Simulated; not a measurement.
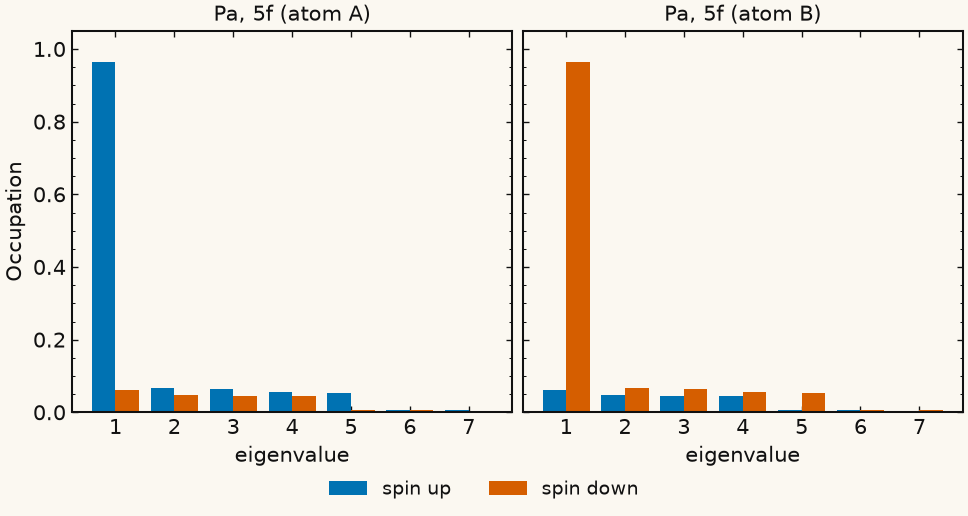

Eigenvalues of the local occupation matrix of the f shell, one panel for each unlike atom (Löwdin-orthogonalised atomic projectors).

System: PaH2, space group Fm-3m (No. 225), 6 atoms in the cell, fluorite type.

```cif
data_structure
_symmetry_space_group_name_H-M 'P 1'
_symmetry_Int_Tables_number 1
_cell_length_a 3.8040
_cell_length_b 3.8040
_cell_length_c 7.6080
_cell_angle_alpha 60.000
_cell_angle_beta 60.000
_cell_angle_gamma 60.000
_cell_volume 77.85
loop_
_atom_site_label
_atom_site_type_symbol
_atom_site_fract_x
_atom_site_fract_y
_atom_site_fract_z
_atom_site_occupancy
Pa1 Pa 0.00000 0.00000 0.00000 1
H1 H 0.25000 0.25000 0.12500 1
H2 H 0.75000 0.75000 0.37500 1
Pa2 Pa 0.00000 0.00000 0.50000 1
H3 H 0.25000 0.25000 0.62500 1
H4 H 0.75000 0.75000 0.87500 1
```

Computed with an electronic-structure code: DFT PBE+U, scalar-relativistic, plane waves, PAW, Ueff = 3 eV on Pa f, spin-polarised, 5×5×5 k mesh, 420 eV cutoff.

Question: How many states of the shell are filled, counting eigenvalues over 0.6?

Answer: Counting eigenvalues over 0.6 as filled, Pa (atom A) has 1 filled f state (f¹), 1 up and 0 down; the eigenvalues sum to 1.4; Pa (atom B) has 1 filled f state (f¹), 0 up and 1 down; the eigenvalues sum to 1.4. The small eigenvalues come from mixing with neighbours' orbitals.

The structure was built from a prototype or by substitution, so it need not be a known phase. The k mesh is coarse for this system. Spin-orbit coupling is left out, which matters for Pa. Open shells can settle in several states, and this one need not be the lowest.

Timing: a run of the PBE+U single point behind this (6 atoms in its input) took 97 s on 2 threads of Arm Neoverse V1, with a peak memory of 1 GiB. The command was `dft run input.yaml --threads 2 --pin off --max-ram 3072MiB --backend cpu --events-out ev --progress --plain --runs-dir out`. The host was shared, and the program was a development build.
